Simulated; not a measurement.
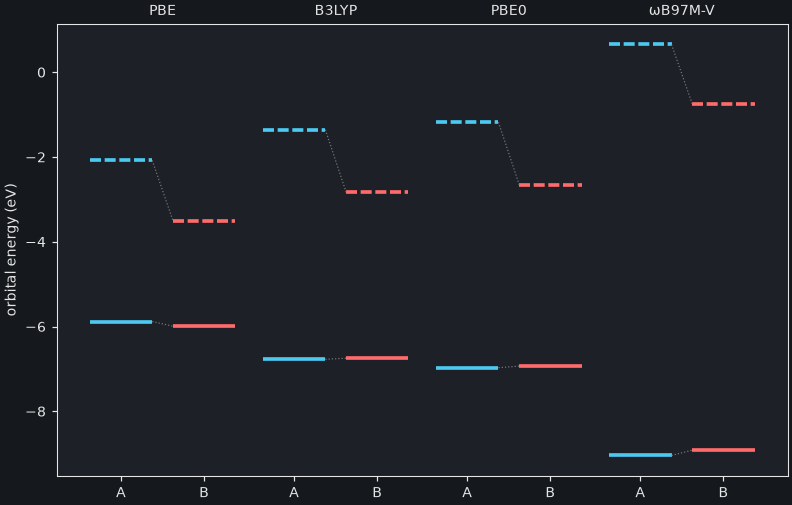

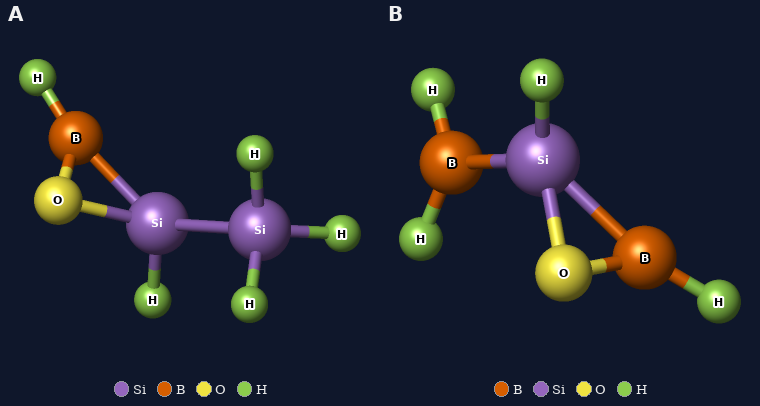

One change: A, BSi₂H₅O (SMILES [SiH3][Si@@H]1BO1), becomes B, B₂SiH₄O (SMILES B[Si@@H]1BO1). SiH₃ on Si is replaced by BH₂. HOMO (solid) and LUMO (dashed) computed in def2-TZVPP at PBE0-D4/def2-TZVP geometries, both minima by their frequencies, gas phase. Empty levels above zero depend strongly on the basis.

Question: What does the change do to HOMO and LUMO?

Answer: PBE: the HOMO falls by 0.11 eV, the LUMO falls by 1.43 eV, and the separation goes from 3.80 to 2.49 eV. B3LYP: the HOMO rises by 0.03 eV, the LUMO falls by 1.48 eV, and the separation goes from 5.42 to 3.92 eV. PBE0: the HOMO rises by 0.04 eV, the LUMO falls by 1.48 eV, and the separation goes from 5.79 to 4.28 eV. ωB97M-V: the HOMO rises by 0.13 eV, the LUMO falls by 1.41 eV, and the separation goes from 9.70 to 8.16 eV.

Question: Do the functionals agree on the effect?

Answer: Not on every direction; the HOMO shift lies between −0.11 and 0.13 eV and the LUMO shift between −1.48 and −1.41 eV, while the separations themselves differ by up to 5.9 eV between functionals.
